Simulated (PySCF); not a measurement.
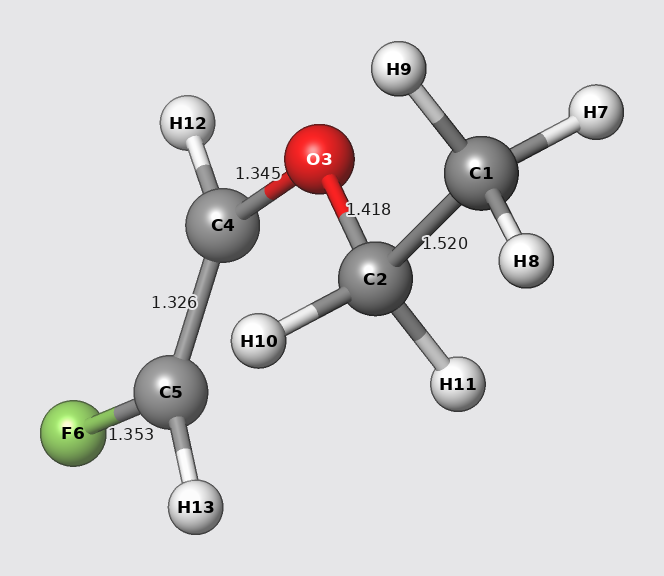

Bond lengths are marked in Å; every bond is drawn as one stick. The geometry was computed by an optimisation with GFN2-xTB. No frequency run is at hand to confirm it as a minimum.

**Which of the marked bonds are single, double, triple or aromatic?**

C1–C2 single; C2–O3 single; O3–C4 single; C4–C5 double; C5–F6 single.

**Give the structure as SMILES.**

CCO/C=C/F

The PBE0/pcSseg-1 NMR shielding run behind this (13 atoms in its input) took 19 s (wall time) on one thread (processor not recorded).
